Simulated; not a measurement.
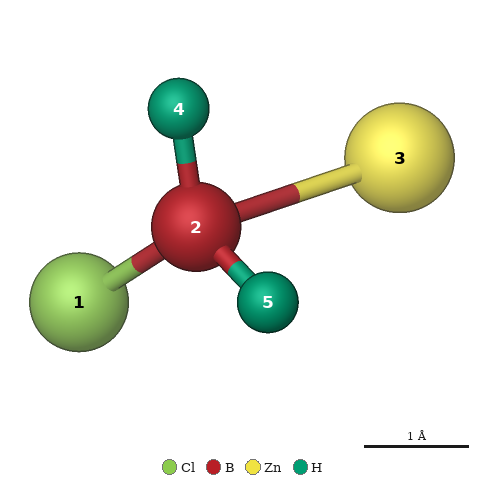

The view is orthographic, and the bar gives the scale. The geometry was computed by an optimisation with PBE0-D4/def2-TZVP. No frequency run is at hand to confirm it as a minimum.

Write Cartesian coordinates in Å in the frame of the picture: x to the right, y up, z towards the viewer, origin at the mean of the atomic positions.

```xyz
5
BClH2Zn
Cl  -1.41  -0.80  -0.83
B   -0.27  -0.07   0.30
Zn   1.70   0.60  -1.00
H   -0.44   1.08   0.60
H    0.42  -0.80   0.94
```

Run time: the PBE0-D4/def2-TZVP run behind this (5 atoms in its input) needed 45 s on 2 threads of Intel Xeon at 2.5 GHz. The host was shared, and the program was a development build.
